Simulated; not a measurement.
# How carbon nanotube changes with diameter

How do forces and cost change as the tube widens and its curvature falls?

Computed with an electronic-structure code: Kohn-Sham DFT, r2SCAN+D4, PAW (set soft_2). Every run is a single point, with the atoms held where the recipe put them (cutoff of the plane-wave runs 500 eV, gaussian smearing of 0.025 eV).

First member: graphene sheet (a = 2.46 Å) rolled into a (5,5) tube of diameter 6.78 Å, 3 periods, 9 Å of vacuum; minimised with a classical potential (one cell length free).

Last member: graphene sheet (a = 2.46 Å) rolled into a (13,13) tube of diameter 17.63 Å, 3 periods, 9 Å of vacuum; minimised with a classical potential (one cell length free).

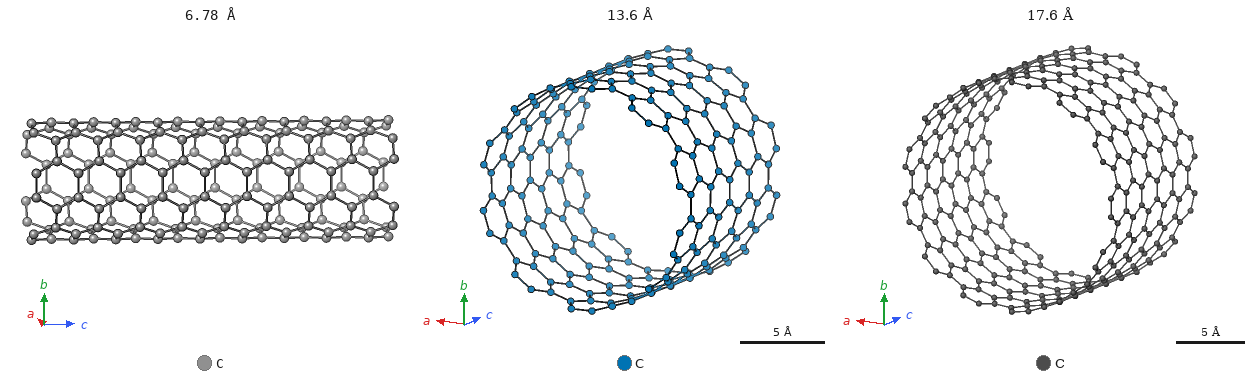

Three members of the series, labelled by diameter. 1×1×3 cells are drawn. Some periodic images of atoms are drawn too. 1×1×2 cells are drawn.

The members:

| diameter (Å) | reduced formula | atoms | valence electrons | k-mesh | basis | last step of the recipe |
| --- | --- | --- | --- | --- | --- | --- |
| 6.781 | C | 60 | 240 | 1×1×2 | plane waves | minimised with a classical potential |
| 9.494 | C | 84 | 336 | 1×1×2 | plane waves | minimised with a classical potential |
| 12.21 | C | 144 | 576 | 1×1×2 | plane waves | minimised with a classical potential |
| 13.56 | C | 200 | 800 | 1×1×1 | plane waves | displaced by 0.02 Å |
| 16.27 | C | 144 | 576 | 1×1×2 | plane waves | frame of a classical run at 600 K |
| 17.63 | C | 156 | 624 | 1×1×2 | plane waves | minimised with a classical potential |

The members weren't prepared alike, so differences along the series mix the parameter with the preparation.

The input of the first member, without its atom lines; other members have their own cell and atoms, and may differ in mesh, basis and outputs:

```yaml
crystal:
  lattice:
    - [15.63316, 0.0, 0.0]
    - [0.0, 15.7442, 0.0]
    - [0.0, 0.0, 7.29523]
  atoms:
    [... 60 lines ...]
kpoints:
  mp_grid: { grid: [1, 1, 2] }
hamiltonian:
  xc: r2scan
  dispersion: d4
scf:
  occupations: { method: gaussian, width: 0.025 }
output:
  forces: true
  populations: intrinsic
  dos:
    method: { smearing: { sigma: 0.15 } }
    de: 0.1
    projected: { site_lists: { C: [C] } }
  eigenvalues: true
  write_density: true
  write_potential: true
  volumetric_format: npy
```

Results:

| diameter (Å) | r.m.s. force (eV/Å) |
| --- | --- |
| 6.781 | 0.261 |
| 9.494 | 0.235 |
| 12.21 | 0.125 |
| 13.56 | 1.30 |
| 16.27 | 1.49 |
| 17.63 | 0.124 |

Bonds in each cell, which the recipe sets and DFT didn't move; cutoffs follow each cell's own g(r) within set bounds (mean length in Å, and neighbours of the second kind about the first):

| diameter (Å) | C-C length | C-C count |
| --- | --- | --- |
| 6.781 | 1.405 | 3.00 |
| 9.494 | 1.401 | 3.00 |
| 12.21 | 1.400 | 3.00 |
| 13.56 | 1.420 | 3.00 |
| 16.27 | 1.418 | 3.00 |
| 17.63 | 1.398 | 3.00 |

Cost:

| diameter (Å) | atoms | basis | k-mesh | SCF cycles | time | host memory (GiB) | Δ force from the first basis (meV/Å) | hardware |
| --- | --- | --- | --- | --- | --- | --- | --- | --- |
| 6.781 | 60 | plane waves | 1×1×2 | 9 | 33 s | 6.5 | - | 8 threads of Arm Neoverse V1 |
| 6.781 | 60 | support functions | 1×1×2 | 13 | 2.2 min | 5.5 | 1.5 | 8 threads of Arm Neoverse V1 |
| 9.494 | 84 | plane waves | 1×1×2 | 9 | 64 s | 10 | - | 8 threads of Arm Neoverse V1 |
| 9.494 | 84 | support functions | 1×1×2 | 14 | 2.8 min | 6.9 | 1.2 | 8 threads of Arm Neoverse V1 |
| 12.21 | 144 | plane waves | 1×1×2 | 9 | 3.7 min | 15 | - | 8 threads of Arm Neoverse V2 |
| 12.21 | 144 | support functions | 1×1×2 | 15 | 4.6 min | 9.7 | 0.61 | 8 threads of Arm Neoverse V2 |
| 13.56 | 200 | plane waves | 1×1×1 | 11 | 5.7 min | 14 | - | 8 threads of Arm Neoverse V2 |
| 16.27 | 144 | plane waves | 1×1×2 | 14 | 8.3 min | 14 | - | 8 threads of Arm Neoverse V2 |
| 16.27 | 144 | support functions | 1×1×2 | 17 | 6.3 min | 11 | 0.72 | 8 threads of Arm Neoverse V2 |
| 17.63 | 156 | plane waves | 1×1×2 | 7 | 15 min | 15 | - | 8 threads of Arm Neoverse V1 |
| 17.63 | 156 | support functions | 1×1×2 | 16 | 6.5 min | 13 | 0.99 | 8 threads of Arm Neoverse V1 |

Times include the outputs that each run asked for, on hosts shared with other jobs.

Support functions take 0.43 to 4.0 times the wall time of plane waves (the times hold unlike extra outputs; shared hosts, so rough; some runs shed caches under their memory cap, which slows them).

**Limits.** Beside vacuum, support functions can miss their usual error bounds without a warning. Some meshes are too coarse along the periodic directions to show band edges or a metallic band.

[Logs are printed without paths, hosts, clocks, repeated set-up lines and the standing remarks that a program may print on its own settings, such as how far it seeks lower states.]

[Hosts, paths, dates, database ids (printed as entryN), source tags and the programs' standing remarks are cut or masked in the printed files.]
